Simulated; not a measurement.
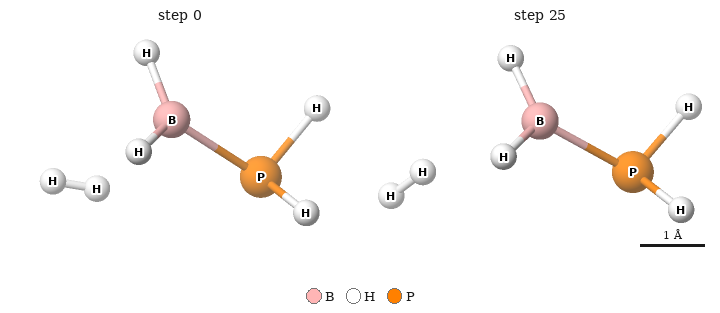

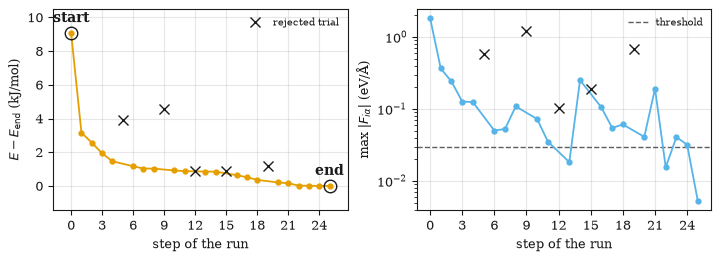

First and last geometry of a relaxation of BPH6, with the history of the run. A ball-and-stick model, seen at a tilt.

The run was meant to prepare an end point of a later path (reaction) calculation, from a guessed geometry; whether the relaxed structure still is that end point isn't judged here.

All numbers below come from an electronic-structure code, RKS LDA/6-31G*.

Input
```yaml
crystal:
  periodic: [false, false, false]
  atoms:
    - { symbol: B, position_ang: [0.108918, -0.595543, -0.126136] }
    - { symbol: H, position_ang: [-0.137699, 0.603423, 1.925331] }
    - { symbol: H, position_ang: [1.115529, 0.062956, -0.193929] }
    - { symbol: H, position_ang: [-0.960473, -0.129246, -0.430751] }
    - { symbol: P, position_ang: [0.193352, -2.366819, 0.546632] }
    - { symbol: H, position_ang: [-0.708939, -3.045903, -0.329181] }
    - { symbol: H, position_ang: [1.422224, -2.832805, -0.013165] }
    - { symbol: H, position_ang: [-0.135912, -0.118462, 1.863499] }
basis:
  gaussian: { orbitals: "6-31G*" }
hamiltonian:
  xc: lda
relax:
  f_tol: 0.03
  max_steps: 50
```

Launched with:
```bash
dft run input.yaml --threads 1 --pin off --max-ram 2048MiB --backend cpu --events-out ev --progress --plain --runs-dir out
```

> Did the run converge, and what did it change?

It converged. Over 20 accepted moves (25 points after the start) the energy falls by 9.06 kJ/mol. Largest force component: 1.8 eV/Å at the start, 0.0052 eV/Å at the end. The line search rejected the trial steps at points 5, 9, 12, 15, 19 of the run, counted from 0. The forces were under the threshold at step 13 (counted from 0), but the run went on from there. The largest move after the best rigid fit is that of H8, 0.65 Å. Largest moves by element: H 0.65 Å, P 0.24 Å, B 0.13 Å. Some distances before and after: B1–P5 1.897 → 1.841 Å, H2–H8 0.725 → 0.771 Å, P5–H6 1.429 → 1.425 Å. Among the angles between lasting bonds that change: B1–P5–H6 101.4° → 107.6°, B1–P5–H7 101.8° → 107.6°, H6–P5–H7 98.5° → 101.2°. The run took 18 s on 1 thread of Intel(R) Xeon(R) 6975P-C (Granite Rapids), with other jobs on the host, peak memory 0.12 GiB.
